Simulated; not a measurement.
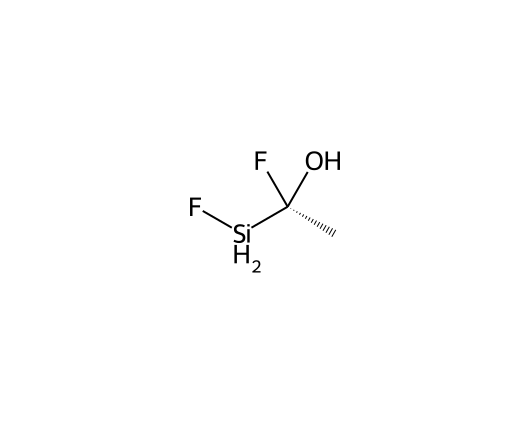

Source: calculation with the program.

Write the SMILES.

C[C@@](O)(F)[SiH2]F

Give the formula, hydrogens included.

C2H6F2OSi.

An optimisation with PBE0-D4/def2-TZVP gave a structure of which point group?

C1.

Cost: the PBE0-D4/def2-TZVP relaxation behind this (12 atoms in its input) took 33 s of wall time on 4 threads of Arm Neoverse V2. The host was shared, so the time is rough. The program was a development build.
